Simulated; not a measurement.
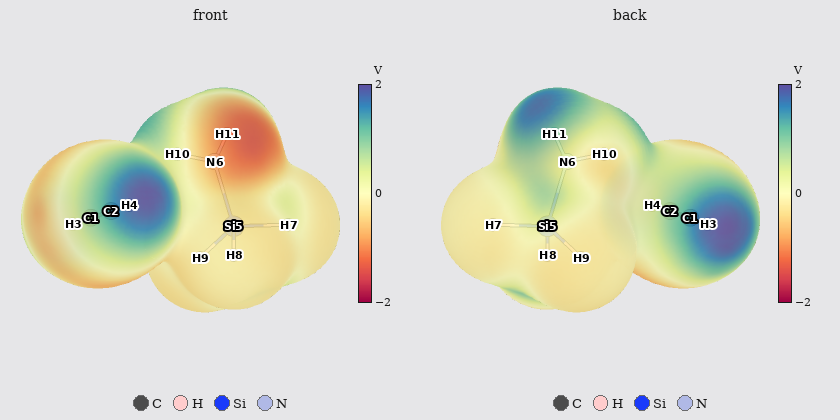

Figure. C₂H₂···H₅NSi (SMILES C#C.[SiH3]N). The electrostatic potential painted on the density surface at 0.002 e/bohr³, seen from the front and from behind; red is negative and blue positive.

Geometry: PBE0-D4/def2-TZVP.

All numbers below come from an electronic-structure code, RKS PBE0-D4/def2-TZVPPD.

```json
{"atom": "C", "x (Å)": "-0.4791", "y (Å)": "0.3013", "z (Å)": "-2.2352"}
{"atom": "C", "x (Å)": "0.6953", "y (Å)": "0.0684", "z (Å)": "-2.2022"}
{"atom": "H", "x (Å)": "-1.5218", "y (Å)": "0.5169", "z (Å)": "-2.2639"}
{"atom": "H", "x (Å)": "1.7405", "y (Å)": "-0.1338", "z (Å)": "-2.1657"}
{"atom": "Si", "x (Å)": "0.0333", "y (Å)": "0.5042", "z (Å)": "1.4770"}
{"atom": "N", "x (Å)": "-0.0284", "y (Å)": "-1.1286", "z (Å)": "0.9426"}
{"atom": "H", "x (Å)": "0.0806", "y (Å)": "0.4674", "z (Å)": "2.9630"}
{"atom": "H", "x (Å)": "1.2560", "y (Å)": "1.1657", "z (Å)": "0.9522"}
{"atom": "H", "x (Å)": "-1.1260", "y (Å)": "1.3598", "z (Å)": "1.0805"}
{"atom": "H", "x (Å)": "-0.1233", "y (Å)": "-1.3152", "z (Å)": "-0.0436"}
{"atom": "H", "x (Å)": "-0.5274", "y (Å)": "-1.8060", "z (Å)": "1.4954"}
```

Q: Which sites attract a positive test charge, and which a negative one?

A: A positive charge is drawn to the negative regions and a negative charge to the positive ones. The most negative region (about −1.3 V, or −30 kcal/mol for a unit charge) lies over N6, the most positive (about +1.9 V, or +44 kcal/mol for a unit charge) over H3 and H4. N6 is a likely acceptor of a hydrogen bond.

Cost: the PBE0-D4/def2-TZVPPD run behind this (11 atoms in its input) took 2.1 s (wall time) on 4 threads of Arm Neoverse V2. Launch command: `dft run in.yaml --threads 4 --pin off --events-out ev --progress --plain --max-ram 9574MiB`. The host was shared, so the time is rough. The program was a development build.
